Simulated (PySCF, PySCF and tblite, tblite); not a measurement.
**C₆H₅NO: conformers and averaged spectra**

Aim: find the conformers of C₆H₅NO (`O=Cc1cccnc1`), weigh them, and average their properties.

Computed with tblite 0.8.0 (tight binding) and PySCF 2.14.0 (DFT, with response routines of our own); each step states its level. Atoms count from 0 throughout.

## 1. The molecule as given

13 atoms, charge 0, multiplicity 1; geometry from: MMFF94s geometry.

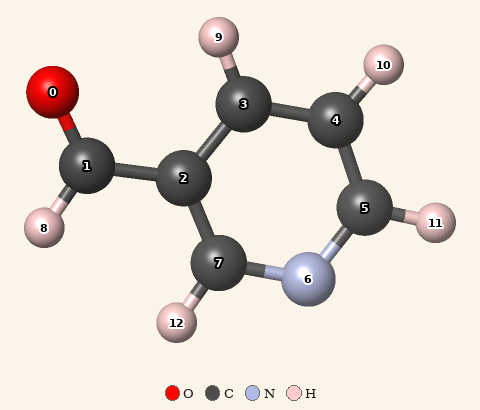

The starting geometry (oxygen red, carbon dark grey, nitrogen light blue, hydrogen pink), atoms numbered.

## 2. GFN2-xTB relaxation, conformer 1

What the job is given:

```
{"job": {"xc": "GFN2-xTB", "basis": "xTB", "kind": "relax"}, "charge": 0, "multiplicity": 1}
O      2.764200     1.136100    -0.360300
C      2.208300     0.118600     0.024600
C      0.760300    -0.039300     0.043900
C     -0.087800     0.992900    -0.411600
C     -1.466400     0.786800    -0.367400
C     -1.952500    -0.424300     0.094200
N     -1.155400    -1.427500     0.529300
C      0.186400    -1.209600     0.499600
H      2.807500    -0.745800     0.403400
H      0.322800     1.921800    -0.761900
H     -2.149700     1.560000    -0.714100
H     -3.018900    -0.626100     0.139300
H      0.776900    -2.043300     0.863100
```

On the command line:

```bash
$ OMP_NUM_THREADS=1 python ens_run.py task.json out
```

The driver reads the study from task.json and runs its stages one after another.

Standard output:

```text
step      E/eV     max force
  0    -607.80874    2.233
  1    -607.87121    1.747
  2    -607.89800    0.640
  3    -607.90422    0.279
  4    -607.90819    0.164
  5    -607.91099    0.105
  6    -607.91155    0.085
  7    -607.91240    0.075
  8    -607.91281    0.054
  9    -607.91301    0.031
 10    -607.91301    0.031
 11    -607.91306    0.025
 12    -607.91312    0.024
 13    -607.91314    0.022
 14    -607.91319    0.017
 15    -607.91321    0.014
 16    -607.91323    0.012
 17    -607.91325    0.016
 18    -607.91327    0.014
 19    -607.91329    0.012
 20    -607.91330    0.010
 21    -607.91331    0.010
 22    -607.91332    0.009
 23    -607.91333    0.007
 24    -607.91334    0.007
 25    -607.91334    0.007
 26    -607.91335    0.004
 27    -607.91335    0.003
```

Gain 0.105 eV; displacement 0.02 Å root mean square.

**GFN2-xTB relaxation, conformer 2**

What the job is given:

```
{"job": {"xc": "GFN2-xTB", "basis": "xTB", "kind": "relax"}, "charge": 0, "multiplicity": 1}
O      2.992400    -0.798800     0.044400
C      2.201800     0.136000    -0.150600
C      0.761100    -0.042700    -0.025600
C     -0.108400     1.044000    -0.255400
C     -1.482600     0.833200    -0.123900
C     -1.942600    -0.434200     0.194400
N     -1.124100    -1.488400     0.409200
C      0.214200    -1.268000     0.299600
H      2.572600     1.137200    -0.400900
H      0.269400     2.019500    -0.498600
H     -2.185800     1.644700    -0.294900
H     -3.003800    -0.641900     0.299900
H      0.831600    -2.140100     0.484600
```

Standard output:

```text
step      E/eV     max force
  0    -607.75162    2.888
  1    -607.81684    3.205
  2    -607.88402    0.722
  3    -607.89169    0.258
  4    -607.89576    0.165
  5    -607.89872    0.121
  6    -607.89949    0.090
  7    -607.90004    0.067
  8    -607.90039    0.050
  9    -607.90063    0.034
 10    -607.90063    0.034
 11    -607.90070    0.038
 12    -607.90078    0.022
 13    -607.90085    0.027
 14    -607.90095    0.025
 15    -607.90106    0.031
 16    -607.90113    0.026
 17    -607.90119    0.029
 18    -607.90126    0.027
 19    -607.90131    0.020
 20    -607.90135    0.020
 21    -607.90138    0.017
 22    -607.90141    0.013
 23    -607.90143    0.009
 24    -607.90144    0.009
 25    -607.90144    0.008
 26    -607.90145    0.006
 27    -607.90145    0.004
 28    -607.90146    0.002
```

Relaxing gained 0.150 eV and moved the atoms by 0.03 Å on average (rms).

## 3. Shieldings, conformer 1: PBE0/pcSseg-1 in chloroform

What the job is given:

```
{"job": {"xc": "PBE0", "basis": "pcSseg-1", "solvent": "chloroform", "kind": "nmr", "pop": true}, "charge": 0, "multiplicity": 1}
O      2.783985     1.125025    -0.355739
C      2.208076     0.138880     0.023292
C      0.748902    -0.030910     0.039831
C     -0.094975     0.989797    -0.405122
C     -1.461395     0.785998    -0.373387
C     -1.932645    -0.431978     0.101722
N     -1.143756    -1.405961     0.526345
C      0.159513    -1.211356     0.496672
H      2.761820    -0.743617     0.400401
H      0.339191     1.912310    -0.762681
H     -2.147996     1.547933    -0.707800
H     -2.993212    -0.642086     0.146099
H      0.768104    -2.033551     0.852640
```

Standard output:

```text
coarse grid: 11768 points
cycle   1  E = -360.9921978370  dE =  1.560e+00  |g| = 7.423e-01  |ddm| = 3.617e+00
cycle   2  E = -360.6877495971  dE =  3.044e-01  |g| = 1.458e+00  |ddm| = 2.621e+00
cycle   3  E = -361.0997313026  dE = -4.120e-01  |g| = 1.016e-01  |ddm| = 1.947e+00
cycle   4  E = -361.1015740935  dE = -1.843e-03  |g| = 5.714e-02  |ddm| = 1.538e-01
cycle   5  E = -361.1022994629  dE = -7.254e-04  |g| = 1.418e-02  |ddm| = 5.990e-02
cycle   6  E = -361.1023426855  dE = -4.322e-05  |g| = 4.352e-03  |ddm| = 1.378e-02
cycle   7  E = -361.1023470456  dE = -4.360e-06  |g| = 1.276e-03  |ddm| = 4.421e-03
final grid: 116312 points
cycle   8  E = -361.1579395322  dE = -1.617e-05  |g| = 1.177e-02  |ddm| = 3.546e-02
cycle   9  E = -361.1578816553  dE =  5.788e-05  |g| = 2.134e-02  |ddm| = 3.126e-02
cycle  10  E = -361.1579669293  dE = -8.527e-05  |g| = 1.953e-03  |ddm| = 2.091e-02
cycle  11  E = -361.1579677495  dE = -8.202e-07  |g| = 3.306e-04  |ddm| = 1.993e-03
cycle  12  E = -361.1579677719  dE = -2.244e-08  |g| = 1.562e-04  |ddm| = 4.421e-04
cycle  13  E = -361.1579677778  dE = -5.941e-09  |g| = 3.682e-05  |ddm| = 1.765e-04
cycle  14  E = -361.1579677781  dE = -2.905e-10  |g| = 1.187e-05  |ddm| = 4.676e-05
converged SCF energy = -361.1579677781

GIAO shielding tensors (ppm)
atom      isotropic    diamagn.    paramagn.     s11        s22        s33       span
  0 O     -300.546     400.453    -700.999   -910.957   -388.245    397.563   1308.521
  1 C      -11.945     242.524    -254.469    -94.686    -31.954     90.805    185.491
  2 C       51.395     266.657    -215.262    -46.222     28.753    171.654    217.876
  3 C       44.268     250.317    -206.049    -66.697      7.016    192.485    259.183
  4 C       56.825     257.364    -200.539    -56.721     47.130    180.066    236.787
  5 C       25.030     251.472    -226.442    -85.893     14.209    146.773    232.666
  6 N      -80.586     331.347    -411.933   -382.990   -169.463    310.695    693.685
  7 C       25.113     248.361    -223.249    -75.893      5.008    146.223    222.116
  8 H       21.376      27.346      -5.971     18.841     21.822     23.464      4.623
  9 H       22.869      32.424      -9.555     19.044     22.695     26.866      7.822
 10 H       23.741      30.688      -6.948     20.853     23.170     27.199      6.345
 11 H       22.449      28.944      -6.495     18.621     22.229     26.496      7.875
 12 H       22.381      30.749      -8.369     19.077     21.935     26.130      7.053
```

Wall time 20 s (1 thread of Arm Neoverse V2, shared host); peak memory 0.82 GiB.

In short: HOMO -7.62 eV, LUMO -2.14 eV; dipole 1.94 D.

The fields below are evaluated on a grid from the run's orbitals.

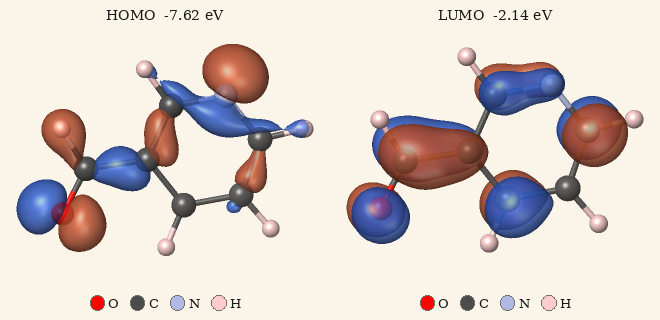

PBE0/pcSseg-1 orbitals near the gap, drawn at the value that encloses 70 % of each; the two colours are the two signs.

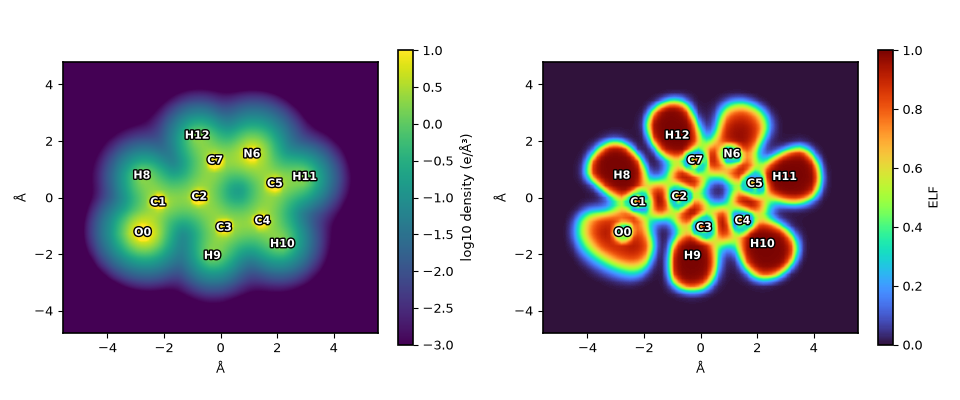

Density (left) and ELF (right) in a plane through or near 13 of the atoms.

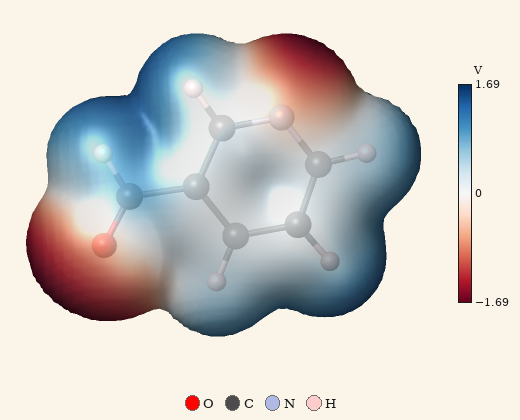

Electrostatic potential on the surface of density 0.002 e/bohr³; red is low, blue high. It runs from -1.69 V near O0 to 1.41 V near H10.

## 4. Shieldings, conformer 2: PBE0/pcSseg-1 in chloroform

What the job is given:

```
{"job": {"xc": "PBE0", "basis": "pcSseg-1", "solvent": "chloroform", "kind": "nmr", "pop": false}, "charge": 0, "multiplicity": 1}
O      3.010645    -0.767796     0.035058
C      2.206387     0.109794    -0.136268
C      0.749246    -0.040115    -0.027299
C     -0.110284     1.036542    -0.246670
C     -1.473408     0.834218    -0.131491
C     -1.923973    -0.438277     0.198300
N     -1.119223    -1.467218     0.409407
C      0.179142    -1.274766     0.300206
H      2.525792     1.138927    -0.400606
H      0.290300     2.008185    -0.501795
H     -2.172976     1.639502    -0.293036
H     -2.981030    -0.646570     0.298955
H      0.814994    -2.131940     0.477512
```

Standard output:

```text
coarse grid: 11768 points
cycle   1  E = -360.9910879880  dE =  1.562e+00  |g| = 7.422e-01  |ddm| = 3.611e+00
cycle   2  E = -360.6875122717  dE =  3.036e-01  |g| = 1.457e+00  |ddm| = 2.609e+00
cycle   3  E = -361.0985352738  dE = -4.110e-01  |g| = 1.035e-01  |ddm| = 1.954e+00
cycle   4  E = -361.1004389622  dE = -1.904e-03  |g| = 5.794e-02  |ddm| = 1.535e-01
cycle   5  E = -361.1012102964  dE = -7.713e-04  |g| = 1.379e-02  |ddm| = 6.114e-02
cycle   6  E = -361.1012529484  dE = -4.265e-05  |g| = 4.322e-03  |ddm| = 1.468e-02
cycle   7  E = -361.1012571321  dE = -4.184e-06  |g| = 1.487e-03  |ddm| = 4.662e-03
final grid: 116312 points
cycle   8  E = -361.1572746140  dE = -1.483e-05  |g| = 1.218e-02  |ddm| = 3.971e-02
cycle   9  E = -361.1572119615  dE =  6.265e-05  |g| = 2.214e-02  |ddm| = 3.259e-02
cycle  10  E = -361.1573037291  dE = -9.177e-05  |g| = 1.878e-03  |ddm| = 2.151e-02
cycle  11  E = -361.1573044745  dE = -7.454e-07  |g| = 3.693e-04  |ddm| = 2.010e-03
cycle  12  E = -361.1573045021  dE = -2.762e-08  |g| = 1.704e-04  |ddm| = 5.064e-04
cycle  13  E = -361.1573045089  dE = -6.835e-09  |g| = 3.481e-05  |ddm| = 1.970e-04
cycle  14  E = -361.1573045092  dE = -2.575e-10  |g| = 1.087e-05  |ddm| = 4.440e-05
converged SCF energy = -361.1573045092

GIAO shielding tensors (ppm)
atom      isotropic    diamagn.    paramagn.     s11        s22        s33       span
  0 O     -300.659     399.028    -699.687   -909.064   -382.220    389.308   1298.372
  1 C      -13.047     243.322    -256.368    -95.835    -28.396     85.091    180.926
  2 C       52.504     266.608    -214.104    -42.129     27.282    172.359    214.488
  3 C       37.822     250.824    -213.002    -69.062      0.397    182.130    251.191
  4 C       56.623     257.086    -200.462    -57.740     47.754    179.856    237.596
  5 C       24.994     251.390    -226.396    -86.475     14.796    146.661    233.136
  6 N      -80.968     331.409    -412.377   -388.326   -169.428    314.850    703.176
  7 C       31.374     248.147    -216.773    -69.070      8.143    155.049    224.119
  8 H       21.378      27.700      -6.321     18.806     21.695     23.634      4.828
  9 H       23.223      32.021      -8.798     20.833     22.575     26.262      5.429
 10 H       23.738      30.548      -6.810     21.126     23.022     27.066      5.940
 11 H       22.449      28.908      -6.459     18.592     22.208     26.548      7.956
 12 H       22.097      31.087      -8.990     17.510     22.253     26.526      9.016
```

Wall time 14 s (1 thread of Arm Neoverse V2, shared host); peak memory 0.85 GiB.

Key values: HOMO -7.53 eV, LUMO -2.12 eV; dipole 5.02 D.

## 5. Couplings, conformer 1: B3LYP/6-31G*+pcJ-1

What the job is given:

```
{"job": {"xc": "B3LYP", "basis": {"default": "6-31G*", "H": "pcJ-1"}, "nuclei": ["H", "F", "P", "Si", "B"], "kind": "j"}, "charge": 0, "multiplicity": 1}
O      2.783985     1.125025    -0.355739
C      2.208076     0.138880     0.023292
C      0.748902    -0.030910     0.039831
C     -0.094975     0.989797    -0.405122
C     -1.461395     0.785998    -0.373387
C     -1.932645    -0.431978     0.101722
N     -1.143756    -1.405961     0.526345
C      0.159513    -1.211356     0.496672
H      2.761820    -0.743617     0.400401
H      0.339191     1.912310    -0.762681
H     -2.147996     1.547933    -0.707800
H     -2.993212    -0.642086     0.146099
H      0.768104    -2.033551     0.852640
```

Standard output:

```text
coarse grid: 11768 points
cycle   1  E = -361.5270588707  dE =  1.537e+00  |g| = 8.254e-01  |ddm| = 3.876e+00
cycle   2  E = -360.9431933696  dE =  5.839e-01  |g| = 1.854e+00  |ddm| = 2.997e+00
cycle   3  E = -361.6660817073  dE = -7.229e-01  |g| = 1.561e-01  |ddm| = 2.335e+00
cycle   4  E = -361.6706910602  dE = -4.609e-03  |g| = 9.196e-02  |ddm| = 2.855e-01
cycle   5  E = -361.6725034536  dE = -1.812e-03  |g| = 2.970e-02  |ddm| = 1.038e-01
cycle   6  E = -361.6726981530  dE = -1.947e-04  |g| = 8.642e-03  |ddm| = 3.074e-02
cycle   7  E = -361.6727160434  dE = -1.789e-05  |g| = 2.757e-03  |ddm| = 1.060e-02
cycle   8  E = -361.6727177614  dE = -1.718e-06  |g| = 9.764e-04  |ddm| = 3.180e-03
final grid: 116312 points
cycle   9  E = -361.6068606925  dE = -2.585e-05  |g| = 6.213e-03  |ddm| = 2.463e-02
cycle  10  E = -361.6068471010  dE =  1.359e-05  |g| = 1.008e-02  |ddm| = 1.678e-02
cycle  11  E = -361.6068697463  dE = -2.265e-05  |g| = 2.380e-03  |ddm| = 1.137e-02
cycle  12  E = -361.6068709202  dE = -1.174e-06  |g| = 2.671e-04  |ddm| = 2.317e-03
cycle  13  E = -361.6068709312  dE = -1.097e-08  |g| = 1.625e-04  |ddm| = 4.073e-04
cycle  14  E = -361.6068709378  dE = -6.643e-09  |g| = 4.976e-05  |ddm| = 2.095e-04
cycle  15  E = -361.6068709384  dE = -5.990e-10  |g| = 1.272e-05  |ddm| = 5.981e-05
converged SCF energy = -361.6068709384

Indirect spin-spin couplings (Hz)
  i      j    bonds     total        FC       PSO       DSO        SD
  8 H    9 H    4     -0.783    -0.173     1.187    -1.796         -
  8 H   10 H    5      0.458     0.912     0.916    -1.370         -
  8 H   11 H    6     -0.420    -0.020     0.775    -1.176         -
  8 H   12 H    4      0.545    -0.137    -1.150     1.833         -
  9 H   10 H    3      8.787     9.008     0.241    -0.462         -
  9 H   11 H    4      1.161     1.816     1.226    -1.882         -
  9 H   12 H    4      1.467     2.151     1.277    -1.960         -
 10 H   11 H    3      5.240     5.423     0.317    -0.500         -
 10 H   12 H    5      0.273     0.958     1.263    -1.948         -
 11 H   12 H    4     -1.560    -0.822     1.319    -2.057         -
```

It took 13 s on 1 thread of Arm Neoverse V2, shared host; peak memory 0.8 GiB.

Key values: HOMO -7.01 eV, LUMO -2.05 eV; dipole 1.64 D.

(Part 1 of 3 ends here.)
